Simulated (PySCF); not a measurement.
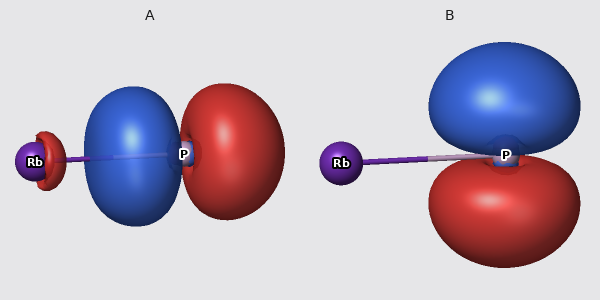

Figure. RbP (triplet). Two frontier α-spin orbitals, each drawn at the value that holds 80 % of its norm (red and blue are the two phases), in no order; of a degenerate pair one member is drawn.

Method: PBE0/jorge-DZP-DKH, spin-free X2C-1e, Gaussian nucleus, at a bond length of 3.174 Å (PySCF).

Label each orbital by symmetry, say whether it is occupied, and order them by energy.

Orbital B: π, occupied in this spin, −4.99 eV; almost wholly on P.
Orbital A: σ, occupied in this spin, −4.32 eV; mainly on P (90 %).
